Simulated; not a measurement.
# Ca2MgPt2: one candidate structure

Aim: relax Ca2MgPt2 from this start, LiCu2P2 type (I4/mmm, No. 139), and see where it ends.

Computed with an electronic-structure code (DFT PBE, scalar-relativistic, plane waves, PAW, unless a step's input says otherwise).

## (1) Starting point

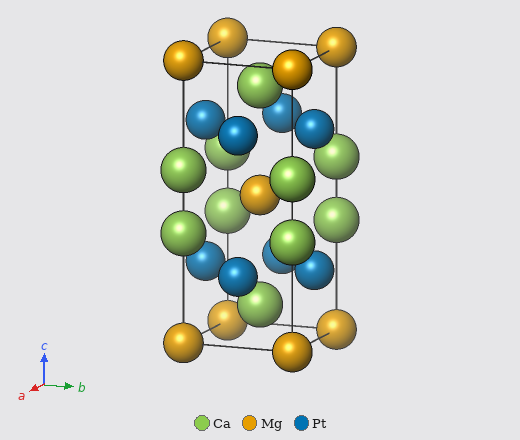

Start, viewed slightly off an axis; calcium green, magnesium amber, platinum blue. Atoms on the faces are drawn again on the opposite ones. The cell drawn here is the conventional one.

Structure file:

```xyz
5
Lattice="-2.2345 2.2345 5.4900 2.2345 -2.2345 5.4900 2.2345 2.2345 -5.4900" Properties=species:S:1:pos:R:3 pbc="T T T"
Ca    0.0000    0.0000    4.2603
Ca    0.0000    0.0000    6.7198
Mg    0.0000    0.0000    0.0000
Pt    0.0000    2.2345    2.7450
Pt    2.2345    0.0000    2.7450
```

## (2) A first look at the start

Contents of input.yaml:

```yaml
crystal:
  lattice:
    - [-2.2345363855, 2.2345363855, 5.4900495193]
    - [2.2345363855, -2.2345363855, 5.4900495193]
    - [2.2345363855, 2.2345363855, -5.4900495193]
  atoms:
    - { symbol: Ca, position: [0.388, 0.388, 0.0] }
    - { symbol: Ca, position: [0.612, 0.612, 0.0] }
    - { symbol: Mg, position: [0.0, 0.0, 0.0] }
    - { symbol: Pt, position: [0.75, 0.25, 0.5] }
    - { symbol: Pt, position: [0.25, 0.75, 0.5] }
basis:
  ecutwfc: 420
kpoints:
  mp_grid: { grid: [6, 6, 6] }
hamiltonian:
  xc: pbe
scf:
  occupations: { method: gaussian, width: 0.1 }
  lower_state_search: "off"
output:
  forces: true
  stress: true
  eigenvalues: true
```

Started as:

```sh
dft run input.yaml --threads 1 --pin off --max-ram 2560MiB --backend cpu --events-out ev --progress --plain --runs-dir out
```

Output (excerpt; [...] marks lines left out):

```text
[...]
SCF converged after 9 iterations
Free energy (F): -30603.278901 eV
[...]
E sigma→0 (E₀):  -30603.270544 eV
Entropy (-TS):   -0.016714 eV (-3.343 meV/atom)
Fermi energy:    11.357559 eV
[...]
--- Forces (eV/Å), atoms counted from 1 ---
  atom   1  Ca     0.00000000    -0.00000000    -1.79791366
  atom   2  Ca    -0.00000000     0.00000000     1.79791366
  atom   3  Mg     0.00000000    -0.00000000    -0.00000000
  atom   4  Pt    -0.00000000    -0.00000000     0.00000000
  atom   5  Pt     0.00000000    -0.00000000    -0.00000000
[...]
--- Stress (GPa, compression-positive) ---
        3.198875       0.000000       0.000000
        0.000000       3.198875      -0.000000
        0.000000      -0.000000      11.161726
  P = ⅓ Tr σ = 5.8532 GPa (58.532 kbar)
--- Band table (eV; the first three rows and the last of 30) ---
[...]
```

It took 6.3 s on 1 thread of Intel Xeon Platinum 8259CL at 2.50GHz (Skylake/Cascade Lake), shared host; peak memory 0.47 GiB.

From the probe: pressure 5.9 GPa, largest force 1.80 eV/Å, gap on this mesh none (metal). With stress or forces this large, a rough relaxation on a coarse mesh goes ahead of the careful one.

## (3) A loose first relaxation

Changes to input.yaml since step 2:

```diff
@@ -24 +24,6 @@
   eigenvalues: true
+relax:
+  adjacent_minimum: "off"
+  f_tol: 0.04
+  max_steps: 70
+  cell: { stress_tol: 0.4 }
```

Started as:

```sh
dft run input.yaml --threads 1 --pin off --max-ram 2560MiB --backend cpu --events-out ev --progress --plain --runs-dir out
```

Output:

```text
Warning: RAYON_NUM_THREADS=1 ignored (pool sized by the plan → 1); use --threads N
basis.fft_grid_basis auto: the FFT boxes are laid along the combinations [[1, 0, 1], [0, 1, 1], [0, 0, 1]] of the cell's own vectors, 4.469, 4.469 and 6.335 Å long. The dense box has 30×30×45 points. Along the cell's own vectors, as sized, it would have 45×45×45, 2.25 times as many. Of the 16 symmetry operations that the crystal satisfies within crystal.symmetry.tolerance (time reversal apart; of a slab, those that keep its plane) the dense box along the cell's own vectors carries 16, and the one as laid loses 12 of those. basis.fft_grid_basis: typed keeps the cell's own vectors: state it where this run's energies or levels are differenced outside the engine with another run's, or held beside a run that keeps those vectors.
Engine: dft, x86_64-unknown-linux-gnu
Pseudopotentials: kind: paw
Pseudopotential: Ca, paw, valence charge 10, recommended cutoff 420 eV (normal), Ca.paw
Pseudopotential: Mg, paw, valence charge 10, recommended cutoff 420 eV (normal), Mg.paw
Pseudopotential: Pt, paw, valence charge 18, recommended cutoff 420 eV (normal), Pt.paw
Functional definition: PBE
  parameter kappa = 0.804
  parameter beta = 0.06672455060314922
  exchange = pbe_x(kappa = kappa, mu = beta*pi^2/3)
  correlation = pbe_c(beta = beta)
Crystal: 5 atoms, lattice volume = 109.651 Å³
Basis set: ecut = 420 eV, 2139 PW (Γ), FFT grids on a1+a3, a2+a3, a3, exchange–correlation on 60×60×90 points (8 copies of the dense FFT grid, shifted against one another)
Bands: 40, of which v1, the nominal top of the filled ones, is band 33 counted from 1 (32 counted from 0)
Symmetry: 16 space group operations
Space group: I4/mmm (ITA 139), of the structure as read, at distance tolerance 4.8e-5 Å
k-points: 30 of 216
Non-local potential: Ca, projectors of the file, l = 0: 3, l = 1: 2, l = 2: 2
Non-local potential: Mg, projectors of the file, l = 0: 3, l = 1: 2, l = 2: 1
Non-local potential: Pt, projectors of the file, l = 0: 3, l = 1: 2, l = 2: 2, l = 3: 1
PAW form: soft (Blöchl's): semilocal exchange-correlation on the pseudo side does not see the compensation charge
PAW one-centre angular grid: Ca, 110 points (default); XC on 64 Gauss nodes
PAW one-centre angular grid: Mg, 110 points (default); XC on 64 Gauss nodes
PAW one-centre angular grid: Pt, 590 points (default); XC on 64 Gauss nodes
Initial density: superposition of atomic densities (neutral atoms: chi_scale 0, normalization atom), corrected by the library's trained network
Initial wavefunctions: pseudopotential atomic-orbital guess
Functional: x = pbe(κ = 0.804, μ = 0.2195149727645171), c = pbe(β = 0.06672455060314922)
SCF iter   1: F=—  HF=-30603.283777 eV  |F-HF|=—  |Δ(HF+E_count)|=         —  Δρ=4.25e-3  dr2=3.16e-2  ethr=1.77e-3  ⟨swp⟩=8.5  Hψ=5306  notcnv=0
preconditioner: auto → Kerker (q_TF=auto, 2.507 Å⁻¹)  [metal: Δε(μ)=0.026 eV  Ē_g=4.912 eV  σ=0.100 eV  W_gap=0.15  n_scr=32 (ndim 8)  ℏωp=18.1 eV  f_vac=0.000  D(μ)=3.48/eV (n_scr^D=32)]
SCF iter   2: F=—  HF=-30603.283493 eV  |F-HF|=—  |Δ(HF+E_count)|=   2.84e-4  Δρ=3.02e-3  dr2=2.01e-2  ethr=4.78e-5  ⟨swp⟩=2.0  Hψ=1742  notcnv=0  defer=1
SCF iter   3: F=—  HF=-30603.280745 eV  |F-HF|=—  |Δ(HF+E_count)|=   2.75e-3  Δρ=1.89e-3  dr2=6.82e-3  ethr=3.05e-5  ⟨swp⟩=2.0  Hψ=1524  notcnv=0  defer=1
SCF iter   4: F=—  HF=-30603.279536 eV  |F-HF|=—  |Δ(HF+E_count)|=   1.21e-3  Δρ=1.06e-3  dr2=2.09e-3  ethr=1.03e-5  ⟨swp⟩=1.7  Hψ=1194  notcnv=0  defer=1
SCF iter   5: F=—  HF=-30603.279070 eV  |F-HF|=—  |Δ(HF+E_count)|=   4.66e-4  Δρ=2.83e-4  dr2=1.64e-4  ethr=3.17e-6  ⟨swp⟩=2.0  Hψ=1498  notcnv=0  defer=1
SCF iter   6: F=—  HF=-30603.279033 eV  |F-HF|=—  |Δ(HF+E_count)|=   3.74e-5  Δρ=1.00e-4  dr2=2.85e-5  ethr=2.49e-7  ⟨swp⟩=2.0  Hψ=1572  notcnv=0  defer=1
SCF iter   7: F=—  HF=-30603.278901 eV  |F-HF|=—  |Δ(HF+E_count)|=   1.32e-4  Δρ=3.15e-5  dr2=2.90e-6  ethr=4.31e-8  ⟨swp⟩=2.1  Hψ=1705  notcnv=0  defer=7
SCF iter   8: F=—  HF=-30603.278901 eV  |F-HF|=—  |Δ(HF+E_count)|=   4.18e-7  Δρ=1.34e-5  dr2=5.02e-7  ethr=4.39e-9  ⟨swp⟩=1.6  Hψ=1208  notcnv=0  defer=7
SCF iter   9: F=-30603.278901 eV  HF=-30603.278901 eV  |F-HF|=5.19e-8  |Δ(HF+E_count)|=   8.07e-8  Δρ=4.70e-6  dr2=6.03e-8  ethr=1.52e-10  ⟨swp⟩=7.5  Hψ=4780  notcnv=0
SCF 1 converged in 9 iterations: F = -30603.278901 eV  dr2 = 6.03e-8
relax step   1: F+E_penalty+E_count = -30603.27890074 eV  Δ(F+E_penalty+E_count) = +0.000e0 eV  max|allowed force component| = 1.798e0 eV/Å  Δτ_max = 0.0000 Å  P = +5.853 GPa  Ω = 109.651 Å³  (9 SCF iters, dr2 threshold 1.00e-7 eV, accepted)
[... from here on, the SCF cycles and remarks between the steps are left out ...]
relax step   2: F+E_penalty+E_count = -30603.78946809 eV  Δ(F+E_penalty+E_count) = -5.106e-1 eV  max|allowed force component| = 9.888e-1 eV/Å  Δτ_max = 0.0728 Å  P = +1.690 GPa  Ω = 120.101 Å³  energy of the carried Pulay correction = -1.415e-3 eV  (8 SCF iters, dr2 threshold 5.00e-7 eV, accepted)
relax step   3: F+E_penalty+E_count = -30604.02284647 eV  Δ(F+E_penalty+E_count) = -2.334e-1 eV  max|allowed force component| = 3.077e-1 eV/Å  Δτ_max = 0.0936 Å  P = +2.480 GPa  Ω = 123.925 Å³  energy of the carried Pulay correction = -1.901e-3 eV  (8 SCF iters, dr2 threshold 5.00e-7 eV, accepted)
relax step   4: F+E_penalty+E_count = -30604.17406542 eV  Δ(F+E_penalty+E_count) = -1.512e-1 eV  max|allowed force component| = 2.796e-1 eV/Å  Δτ_max = 0.0040 Å  P = +0.484 GPa  Ω = 129.164 Å³  energy of the carried Pulay correction = -2.542e-3 eV  (7 SCF iters, dr2 threshold 5.00e-7 eV, accepted)
relax step   5: F+E_penalty+E_count = -30604.33605308 eV  Δ(F+E_penalty+E_count) = -1.620e-1 eV  max|allowed force component| = 1.027e-1 eV/Å  Δτ_max = 0.0212 Å  P = -0.721 GPa  Ω = 130.437 Å³  energy of the carried Pulay correction = -2.694e-3 eV  (7 SCF iters, dr2 threshold 5.00e-7 eV, accepted)
relax step   6: F+E_penalty+E_count = -30604.49961622 eV  Δ(F+E_penalty+E_count) = -1.636e-1 eV  max|allowed force component| = 1.102e-1 eV/Å  Δτ_max = 0.0274 Å  P = -1.337 GPa  Ω = 128.274 Å³  energy of the carried Pulay correction = -2.435e-3 eV  (8 SCF iters, dr2 threshold 5.00e-7 eV, accepted)
relax step   7: F+E_penalty+E_count = -30604.61772087 eV  Δ(F+E_penalty+E_count) = -1.181e-1 eV  max|allowed force component| = 3.059e-2 eV/Å  Δτ_max = 0.0542 Å  P = -1.247 GPa  Ω = 122.024 Å³  energy of the carried Pulay correction = -1.661e-3 eV  (8 SCF iters, dr2 threshold 5.00e-7 eV, accepted)
relax step   8: F+E_penalty+E_count = -30604.62540504 eV  Δ(F+E_penalty+E_count) = -7.684e-3 eV  max|allowed force component| = 8.349e-2 eV/Å  Δτ_max = 0.0176 Å  P = +0.072 GPa  Ω = 119.387 Å³  energy of the carried Pulay correction = -1.322e-3 eV  (7 SCF iters, dr2 threshold 5.00e-7 eV, accepted)
relax step   9: F+E_penalty+E_count = -30604.62638170 eV  Δ(F+E_penalty+E_count) = -9.767e-4 eV  max|allowed force component| = 1.792e-2 eV/Å  Δτ_max = 0.0103 Å  P = +0.047 GPa  Ω = 119.819 Å³  energy of the carried Pulay correction = -1.378e-3 eV  (7 SCF iters, dr2 threshold 4.36e-7 eV, accepted)
relax step  10: F+E_penalty+E_count = -30604.84462916 eV  Δ(F+E_penalty+E_count) = -2.182e-1 eV  max|allowed force component| = 1.897e-2 eV/Å  Δτ_max = 0.0000 Å  P = +2.493 GPa  Ω = 119.819 Å³  stress off target by 6.74e0 GPa  SCF on the basis re-selected at this cell (its energy is not comparable with the rows above)  (7 SCF iters)
relax step  11: F+E_penalty+E_count = -30605.01770832 eV  Δ(F+E_penalty+E_count) = -1.731e-1 eV  max|allowed force component| = 2.319e-2 eV/Å  Δτ_max = 0.0031 Å  P = +1.872 GPa  Ω = 120.797 Å³  energy of the carried Pulay correction = -5.114e-5 eV  (9 SCF iters, dr2 threshold 5.00e-7 eV, accepted)
relax step  12: F+E_penalty+E_count = -30605.16186765 eV  Δ(F+E_penalty+E_count) = -1.442e-1 eV  max|allowed force component| = 8.333e-2 eV/Å  Δτ_max = 0.0054 Å  P = +1.174 GPa  Ω = 122.352 Å³  energy of the carried Pulay correction = -2.001e-4 eV  (6 SCF iters, dr2 threshold 5.00e-7 eV, accepted)
relax step  13: F+E_penalty+E_count = -30605.26387130 eV  Δ(F+E_penalty+E_count) = -1.020e-1 eV  max|allowed force component| = 6.777e-2 eV/Å  Δτ_max = 0.0165 Å  P = +0.920 GPa  Ω = 123.691 Å³  energy of the carried Pulay correction = -3.334e-4 eV  (6 SCF iters, dr2 threshold 5.00e-7 eV, accepted)
relax step  14: F+E_penalty+E_count = -30605.31338720 eV  Δ(F+E_penalty+E_count) = -4.952e-2 eV  max|allowed force component| = 2.186e-2 eV/Å  Δτ_max = 0.0337 Å  P = +0.117 GPa  Ω = 126.899 Å³  energy of the carried Pulay correction = -8.477e-4 eV  (8 SCF iters, dr2 threshold 5.00e-7 eV, accepted)
relax step  15: F+E_penalty+E_count = -30605.32011704 eV  Δ(F+E_penalty+E_count) = -6.730e-3 eV  max|allowed force component| = 4.406e-2 eV/Å  Δτ_max = 0.0021 Å  P = +0.261 GPa  Ω = 126.723 Å³  energy of the carried Pulay correction = -7.640e-4 eV  (6 SCF iters, dr2 threshold 5.00e-7 eV, accepted)
relax step  16: F+E_penalty+E_count = -30605.32072365 eV  Δ(F+E_penalty+E_count) = -6.066e-4 eV  max|allowed force component| = 3.967e-3 eV/Å  Δτ_max = 0.0128 Å  P = -0.236 GPa  Ω = 128.303 Å³  energy of the carried Pulay correction = -1.087e-3 eV  (7 SCF iters, dr2 threshold 1.21e-7 eV, accepted)
relax step  17: F+E_penalty+E_count = -30605.34508802 eV  Δ(F+E_penalty+E_count) = -2.436e-2 eV  max|allowed force component| = 3.349e-3 eV/Å  Δτ_max = 0.0000 Å  P = +0.117 GPa  Ω = 128.303 Å³  stress off target by 7.46e-1 GPa  SCF on the basis re-selected at this cell (its energy is not comparable with the rows above)  (6 SCF iters)
relax step  18: F+E_penalty+E_count = -30605.35667993 eV  Δ(F+E_penalty+E_count) = -1.159e-2 eV  max|allowed force component| = 2.833e-2 eV/Å  Δτ_max = 0.0150 Å  P = -0.014 GPa  Ω = 129.681 Å³  energy of the carried Pulay correction = -1.266e-4 eV  (7 SCF iters, dr2 threshold 5.00e-7 eV, accepted)
relax step  19: F+E_penalty+E_count = -30605.37002250 eV  Δ(F+E_penalty+E_count) = -1.334e-2 eV  max|allowed force component| = 6.450e-2 eV/Å  Δτ_max = 0.0356 Å  P = +0.478 GPa  Ω = 131.167 Å³  energy of the carried Pulay correction = -2.450e-4 eV  (8 SCF iters, dr2 threshold 4.82e-7 eV, accepted)
relax step  20: F+E_penalty+E_count = -30605.37386579 eV  Δ(F+E_penalty+E_count) = -3.843e-3 eV  max|allowed force component| = 5.402e-3 eV/Å  Δτ_max = 0.0224 Å  P = +0.136 GPa  Ω = 133.718 Å³  energy of the carried Pulay correction = -5.698e-4 eV  (9 SCF iters, dr2 threshold 5.00e-7 eV, accepted)
relax step  21: F+E_penalty+E_count = -30605.37489966 eV  Δ(F+E_penalty+E_count) = -1.034e-3 eV  max|allowed force component| = 5.465e-3 eV/Å  Δτ_max = 0.0000 Å  P = +0.147 GPa  Ω = 133.718 Å³  stress off target by 1.50e-1 GPa  SCF on the basis re-selected at this cell (its energy is not comparable with the rows above)  (6 SCF iters)
basis re-selected at this cell: Δ(F+E_penalty+E_count) = -1.034e-3 eV, ΔP = +0.011 GPa vs the last step (what re-selecting the basis moved, of the pressure what is left beyond the Pulay correction that the steps carried, after the strain that the cell walked since its last selection, with what the two solves' SCF thresholds leave and, on support functions, any second-order correction that the steps lacked; it is no measure of the basis error at this ecutwfc). The dense FFT grid was sized anew with the basis: this SCF ran on 27×27×64 points, the steps before it on 27×27×60, so part of this shift can come from that change (see relax.cell in the input reference). This SCF's stress stands 1.50e-1 GPa from its target on what of the cell is left free (relax.cell.stress_tol is 4.00e-1 GPa) and its largest allowed force component is 5.47e-3 eV/Å (relax.f_tol is 4.00e-2 eV/Å): within both
SCF converged after 6 iterations
Free energy (F): -30605.374900 eV
Harris-Foulkes:  -30605.374900 eV  (|F-HF|=0.00e0)
Internal energy: -30605.346130 eV  (E = F + TS)
E sigma→0 (E₀):  -30605.360515 eV
Entropy (-TS):   -0.028769 eV (-5.754 meV/atom)
Fermi energy:    8.861763 eV
--- Per-component energies (eV) ---
  E_band       = -1328.516283
  E_kinetic    = 1909.366473
  E_local      = -11342.683958  (includes V_loc(G=0)·N_el)
  E_nonlocal   = 623.932349
  E_hartree    = 4602.008603
  E_xc         = -826.176609
  E_vxc        = -984.120347  (∫ρ·V_xc dr)
  E_paw        = -20919.120482  (= ΣΔE_a)
  E_vpaw       = -739.028224  (= ΣTr[D̂ρ^β])
  E_aug_tail   = 0.000368  (compensation charges beyond the density's cutoff)
  E_ewald      = -4652.672875
  E_smearing   = -0.028769  (= −TS)
  E_closure    = 0.000000  (closes the sum)
  Σ components = -30605.374900   (vs F -30605.374900, Δ=0.00e0)
--- Forces (eV/Å), atoms counted from 1 ---
  atom   1  Ca     0.00000000     0.00000000     0.00546512
  atom   2  Ca     0.00000000     0.00000000    -0.00546512
  atom   3  Mg     0.00000000     0.00000000     0.00000000
  atom   4  Pt     0.00000000     0.00000000     0.00000000
  atom   5  Pt    -0.00000000     0.00000000     0.00000000
  max |Σ_I F_I| component: 3.25e-18 eV/Å
--- Stress (GPa, compression-positive) ---
        0.150207       0.000000       0.000000
        0.000000       0.150207       0.000000
        0.000000       0.000000       0.141114
  P = ⅓ Tr σ = 0.1472 GPa (1.472 kbar)
--- Band table (eV; the first three rows and the last of 30) ---
  k-point 0: bands = ["-88.7207", "-88.6913", "-67.4509", "-43.1121", "-43.1121", "-42.8998", "-42.8406", "-42.8362", "-42.8362", "-34.2222", "-34.1993", "-34.1993", "-31.9388", "-31.9362", "-12.9743", "-12.9667", "-12.9667", "-12.9628", "-12.9628", "-12.9493", "2.2552", "4.0918", "4.1582", "4.3812", "5.6453", "5.6453", "5.8962", "6.5360", "6.8311", "7.9388", "7.9388", "9.1127", "10.5029", "10.5427", "10.9431", "11.1626", "11.9222", "12.1303", "12.1303", "12.5451"]
[... 3 lines left out ...]
--- Relaxed structure (18 steps of the walk, 18 accepted, 3 SCFs on fresh bases) ---
  F+E_penalty+E_count = -30605.37489966 eV   max|allowed force component| = 5.465e-3 eV/Å   (the final SCF, on the basis selected at the relaxed cell)
  cell:  # Å, volume = 133.7179 Å³
    - [-1.9239256046958995, 1.9239256046958995, 9.031360111083474]
    - [1.9239256046958995, -1.9239256046958995, 9.031360111083474]
    - [1.9239256046958995, 1.9239256046958995, -9.031360111083474]
  atoms:
    - { symbol: Ca, position: [0.3697012265895977, 0.3697012265895977, 4.632628603065942e-33] }
    - { symbol: Ca, position: [0.6302987734104023, 0.6302987734104023, 5.5501237550418685e-33] }
    - { symbol: Mg, position: [-7.188452297148728e-19, -7.188452297148718e-19, 1.1221771807056084e-33] }
    - { symbol: Pt, position: [0.75, 0.24999999999999997, 0.5] }
    - { symbol: Pt, position: [0.24999999999999997, 0.75, 0.5] }
```

Wall time 2.3 min (1 thread of Intel Xeon Platinum 8259CL at 2.50GHz (Skylake/Cascade Lake), shared host); peak memory 0.52 GiB.

Step by step:

| step | E - E(step 1) (eV/cell) | largest force component (eV/Å) | pressure (GPa) | volume (Å³) |
| --- | --- | --- | --- | --- |
| 1 | 0.0000 | 1.7979 | 5.85 | 109.65 |
| 2 | -0.5106 | 0.9888 | 1.69 | 120.10 |
| 3 | -0.7439 | 0.3077 | 2.48 | 123.92 |
| 4 | -0.8952 | 0.2796 | 0.48 | 129.16 |
| 5 | -1.0572 | 0.1027 | -0.72 | 130.44 |
| 6 | -1.2207 | 0.1102 | -1.34 | 128.27 |
| 7 | -1.3388 | 0.0306 | -1.25 | 122.02 |
| 8 | -1.3465 | 0.0835 | 0.07 | 119.39 |
| 9 | -1.3475 | 0.0179 | 0.05 | 119.82 |
| 10 | -1.5657 | 0.0190 | 2.49 | 119.82 |
| 11 | -1.7388 | 0.0232 | 1.87 | 120.80 |
| 12 | -1.8830 | 0.0833 | 1.17 | 122.35 |
| 13 | -1.9850 | 0.0678 | 0.92 | 123.69 |
| 14 | -2.0345 | 0.0219 | 0.12 | 126.90 |
| 15 | -2.0412 | 0.0441 | 0.26 | 126.72 |
| 16 | -2.0418 | 0.0040 | -0.24 | 128.30 |
| 17 | -2.0662 | 0.0033 | 0.12 | 128.30 |
| 18 | -2.0778 | 0.0283 | -0.01 | 129.68 |
| 19 | -2.0911 | 0.0645 | 0.48 | 131.17 |
| 20 | -2.0950 | 0.0054 | 0.14 | 133.72 |
| 21 | -2.0960 | 0.0055 | 0.15 | 133.72 |

Step 1 is the start. Steps 10, 17, 21 each repeat the geometry before them on a plane-wave basis chosen anew, so the energy can jump there without any move.

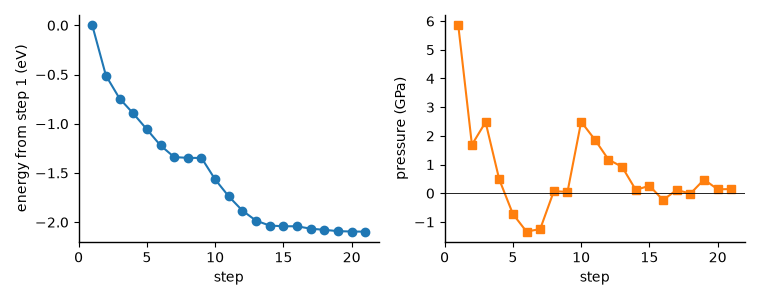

Energy and pressure along the relaxation.

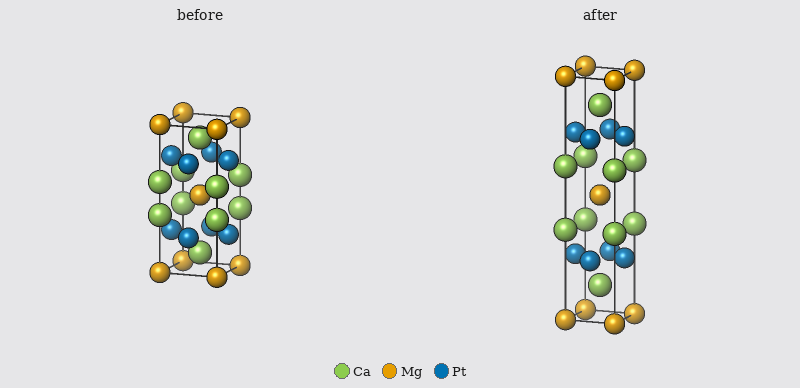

The structure before (left) and after (right) the relaxation, drawn at the same scale.

Lengths and angles in the start's conventional setting:

|  | before | after | change |
| --- | --- | --- | --- |
| a (Å) | 4.469 | 3.848 | -13.9 % |
| b (Å) | 4.469 | 3.848 | -13.9 % |
| c (Å) | 10.980 | 18.063 | +64.5 % |
| volume (Å³/atom) | 21.93 | 26.74 | +21.9 % |
| shortest distance (Å) | 2.460 | 2.721 | +10.6 % |
| space group (0.01 Å) | I4/mmm | I4/mmm | same |

Forces and stress were held to the start's 16 operations: a distortion of lower symmetry was not tested.

[end of part 1 of 3]
